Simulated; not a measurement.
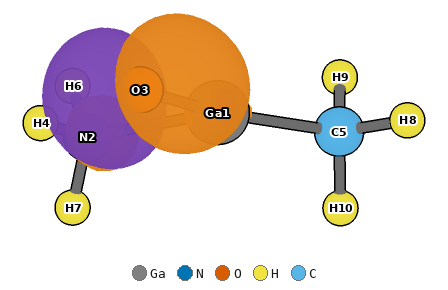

The picture shows: CH6GaNO. The HOMO at ±0.15 Å⁻³ᐟ² (orange and purple are the two phases), seen from one side.

The product side of a reaction path; geometry: PBE0-D4/def2-TZVP.

The calculation used RKS PBE0-D4/def2-TZVPP.

Input file:

```
crystal:
  periodic: [false, false, false]
  atoms:
    - {symbol: Ga, position_ang: [-0.399627, -0.792258, -0.426241]}
    - {symbol: N, position_ang: [-0.243172, 1.400870, -0.784072]}
    - {symbol: O, position_ang: [-1.297931, -1.023360, -1.817948]}
    - {symbol: H, position_ang: [-0.792139, 1.250302, -1.632186]}
    - {symbol: C, position_ang: [0.562581, -1.129660, 1.226264]}
    - {symbol: H, position_ang: [-0.734514, 2.049677, -0.179644]}
    - {symbol: H, position_ang: [0.649459, 1.811821, -1.033154]}
    - {symbol: H, position_ang: [0.531976, -2.187879, 1.486198]}
    - {symbol: H, position_ang: [0.118140, -0.554862, 2.041022]}
    - {symbol: H, position_ang: [1.605326, -0.824451, 1.119761]}
basis:
  gaussian: {orbitals: def2-TZVPP}
hamiltonian: {xc: pbe0, dispersion: d4}
output: {orbitals: {seedname: orbitals}}
```

Command:

```sh
dft run in.yaml --threads 4 --pin off --events-out ev --progress --plain --max-ram 9574MiB
```

Question: Where does this orbital lie, and at what energy?

Answer: By Hirshfeld shares it lies mainly on O3 (about 80 %) and Ga1 (about 15 %); largely a lone pair of O3. Its energy is −6.09 eV.

The PBE0-D4/def2-TZVPP run behind this (10 atoms in its input) took 2.7 s of wall time on 4 threads of Arm Neoverse V1. The host was shared with other jobs. The program was a development build.
